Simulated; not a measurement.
## A family of molecules: the HOMO–LUMO gap

Gas-phase molecules, one atom swapped for its congeners: C2H8BN `BN(C)C`; C2H8AlN `C[N](C)[AlH2]`; C2H8GaN `C[N](C)[GaH2]`; C2H8InN `C[N](C)[InH2]`. All are singlets with charge 0.

Shapes, held fixed at every level: PBE0-D4/def2-TZVP. Programs: an electronic-structure code. Values in eV.

```csv
level,C2H8BN,C2H8AlN,C2H8GaN,C2H8InN
r2SCAN-D4/def2-TZVPP,6.01,4.30,4.04,3.38
B3LYP-D4/def2-TZVPP,7.15,5.32,5.08,4.32
BHLYP-D4/def2-TZVPP,9.62,7.60,7.34,6.44
PBE0-D4/def2-TZVPP,7.60,5.72,5.51,4.74
wB97M-V/def2-TZVPP,11.64,9.57,9.42,8.33
wB97X-V/def2-TZVPP,12.01,9.92,9.70,8.70
```

At wB97X-V/def2-TZVPP the HOMO–LUMO gap falls at every step, from 12.01 to 8.70 eV. Every level shows the same order. For atoms past krypton def2 sets carry core potentials with scalar relativity. Relativity is left out for Ga. Orbital gaps aren't excitation energies, and the LUMO depends on the basis.

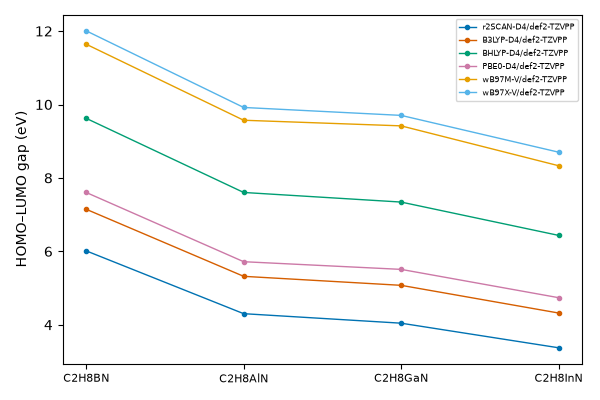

The trend along the series, level by level.

Timing: 24 timed runs behind this (inputs of 12 atoms) needed 2.5 to 23 s of wall time each (median 6.8 s), on 2 to 4 threads of Arm Neoverse V1 (where recorded). Some hosts were shared, and the program was a development build.
